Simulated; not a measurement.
**CHClFNSi: density, localisation and related maps**

```xyz
6

N    -1.9994    0.3051    1.4269
C    -1.0567    0.1907    0.7379
Si    0.4090   -0.0014   -0.3806
F     1.5233    1.0769    0.1022
Cl    1.1351   -1.9024   -0.1407
H     0.0308    0.2670   -1.7918
```

Method: UKS PBE/def2-SVP.

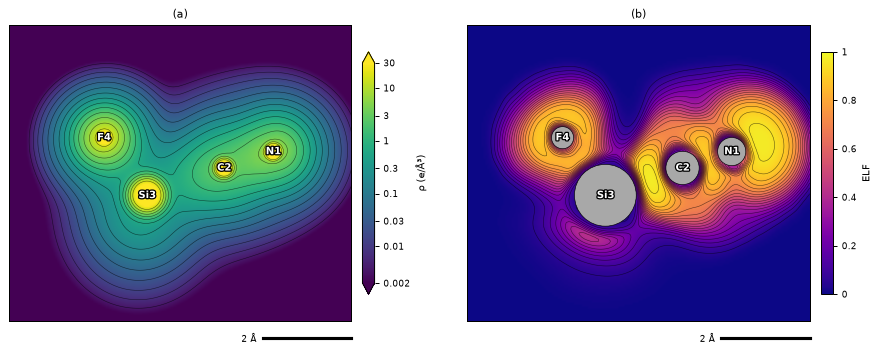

Figure 1. (a) total electron density; (b) ELF on the plane of atoms C2, Si3 and F4. Grey discs cover the atomic cores in the ELF map.

> What do the fields say about this system?

- The section cuts through N, C, Si and F sites.
- C–N (1.17 Å): ρ at the midpoint is about 3.4 e/Å³; the ELF peaks at about 0.85 between the atoms: a multiple bond.
- Si–F (1.62 Å): ρ is about 1 e/Å³ halfway; the ELF peaks at about 0.85 in the valence shell of F, 0.6 Å from its nucleus, and is about 0.45 at the midpoint.
- C–Si (1.85 Å): ρ is about 0.93 e/Å³ halfway; the ELF peaks at about 1 between the atoms: localised, covalent bonding.
- The ELF also peaks beside N1 and F4, away from the bonds: lone-pair regions.

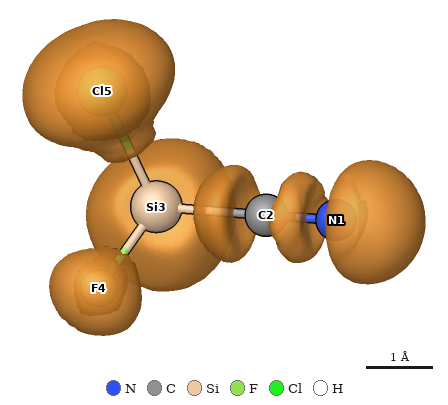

Figure 2. Isosurface of the ELF at 0.8 (orange), seen at a tilt. Core shells and regions of very low density are left out.

> What do the ELF domains correspond to?

The surface consists of one region between bonded C–N atoms (shared pairs), one region between bonded C–Si atoms (shared pairs), one region around a hydrogen nucleus, one region on Cl in which the atom's valence shell and bonds are merged, one lobe on N, pointing away from the bonds (lone pairs) and one region wrapped around F (its lone pairs, merged into a ring or cap).

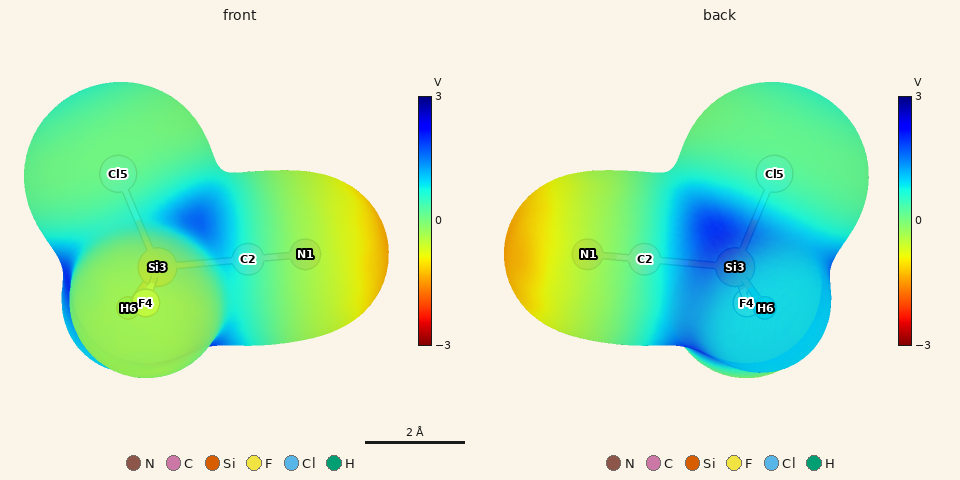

Figure 3. The molecular electrostatic potential painted on the density surface at 0.002 e/bohr³, seen from the front and from behind; the colour scale runs from red (negative) to blue (positive).

> Which sites attract a positive test charge, and which a negative one?

A positive charge is drawn to the negative regions and a negative charge to the positive ones. The most negative region (about −1.4 V) lies over N1, the most positive (about +2.0 V) over Si3. N1 is a likely acceptor of a hydrogen bond.

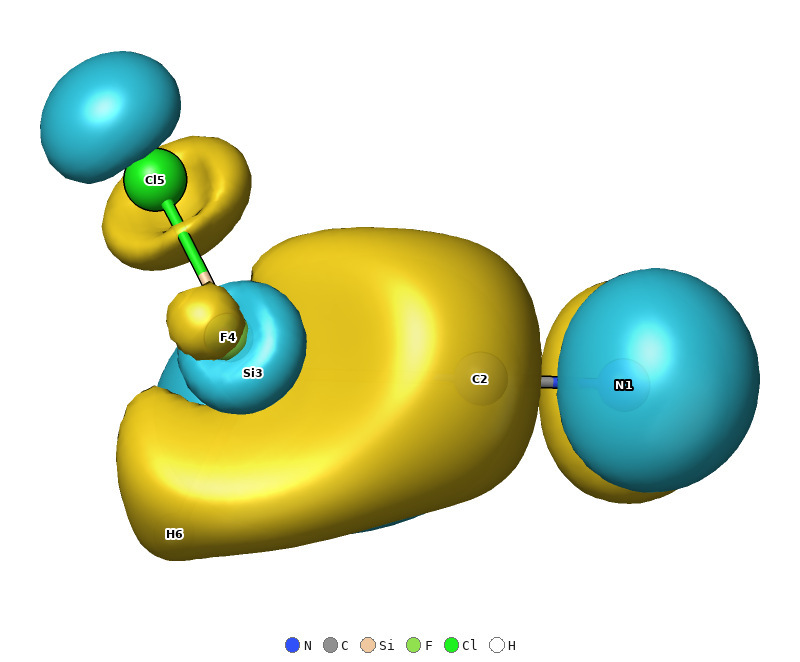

Figure 4. One frontier orbital at ±0.1 Å⁻³ᐟ² (yellow and cyan are the two phases), seen at an oblique angle.

> Which orbital is it: HOMO or LUMO?

The LUMO, at −2.35 eV. It lies mainly on N1 (about 30 %), Si3 (about 30 %), C2 (about 25 %), Cl5 (about 5 %) and F4 (about 5 %).

Run time: the PBE/def2-SVP relaxation behind this (6 atoms in its input) took 10 s on 2 threads of AMD EPYC 7R13 (Zen 3), with a peak memory of 0.21 GiB. The command was `dft run input.yaml --threads 2 --pin off --max-ram 3072MiB --backend cpu --events-out ev --progress --plain --runs-dir out`. The host was shared, and the program was a development build.
